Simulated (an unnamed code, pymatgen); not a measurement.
# Ga2Re2B3: calculated diffraction lines

Space group R-3m (no. 166), a = 2.9817 Å, c = 31.6250 Å.

```
site  atom    x    y       z
  6c    Re    0    0  0.9513
  6c    Ga    0    0  0.7838
  3b     B  2/3  1/3     5/6
  6c     B    0    0  0.6668
```

The structure is made up (other elements in a known structure type) and was relaxed with DFT (PBE) in that symmetry; it need not be stable.

Q: Which lines appear with neutrons of λ = 2.0775 Å (absorption by B left out) between 5° and 90°, and how strong are they (all lines; no thermal factor)?

```tsv
2θ (°)	d (Å)	I	hkl
11.310	10.5417	30.6	003
22.732	5.2708	5.9	006
34.389	3.5139	0.2	009
46.426	2.6354	4.9	0 0 12
47.607	2.5737	9.8	101
48.107	2.5485	0.3	012
50.070	2.4547	22.7	104
51.506	2.3907	0.7	015
55.205	2.2419	94.1	107
57.434	2.1619	18.6	018
59.035	2.1083	0.3	0 0 15
62.574	2.0002	7.2	1 0 10
65.463	1.9211	90.8	0 1 11
71.837	1.7707	15.7	1 0 13
72.488	1.7569	28.2	0 0 18
75.318	1.7002	2.2	0 1 14
82.877	1.5695	5.0	1 0 16
86.974	1.5094	3.1	0 1 17
87.223	1.5060	1.2	0 0 21
88.332	1.4909	100.0	110
89.445	1.4762	5.0	113
```

The strongest lines are 110 at 88.33°, 107 at 55.20° and 0 1 11 at 65.46°. These are simulated lines (pymatgen; kinematic powder neutron diffraction, constant wavelength, bound coherent scattering lengths of natural elements, Lorentz factor 1/(sin² θ cos θ), nuclear scattering alone). In this Laue class inequivalent planes fall at the same angle; a line is named by one strong member, which may differ between radiations.

Intensity goes as |F|² × multiplicity × Lorentz factor, with F = Σ b exp(−B s²) × Σ exp 2πi(hx + ky + lz) over the elements, s = sin θ/λ (b in fm):

| hkl | s (Å⁻¹) | Re: b·T × phase sum | Ga: b·T × phase sum | B: b·T × phase sum | abs F | m | L | I |
| --- | --- | --- | --- | --- | --- | --- | --- | --- |
| 110 | 0.335 | 9.20 × (6.00) | 7.29 × (6.00) | 5.30 × (9.00) | 146.6 | 6 | 2.9 | 100.0 |
| 012 | 0.196 | 9.20 × (4.91) | 7.29 × (-5.47) | 5.30 × (-0.01) | 5.3 | 6 | 6.6 | 0.3 |
| 1 0 10 | 0.250 | 9.20 × (-5.98) | 7.29 × (3.14) | 5.30 × (0.04) | 31.9 | 6 | 4.3 | 7.2 |

For 110, |F| is 100 % of what all atoms in phase would give; for 012 it is 4 %.

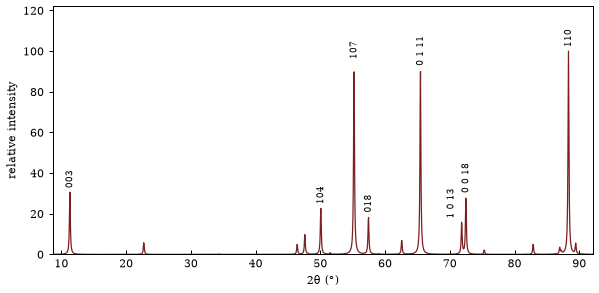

The lines, drawn with a common width; the strongest carry their indices.

What the underlying runs cost (Ga2Re2B3), all on 4 threads of Intel Xeon Platinum 8488C (Sapphire Rapids), shared host:

| program | run | level | atoms | k-mesh | cutoff | wall time |
| --- | --- | --- | --- | --- | --- | --- |
| pymatgen | neutron powder pattern | – | – | – | – | 1.5 s |
| unnamed code | cell relaxation | PBE | 7 | 10×10×10 | 420 eV | 74 s |

[Logs are printed without paths, hosts, clocks, repeated set-up lines and the standing remarks that a program may print on its own settings, such as how far it seeks lower states.]

[A formula made up here can match a known compound.]
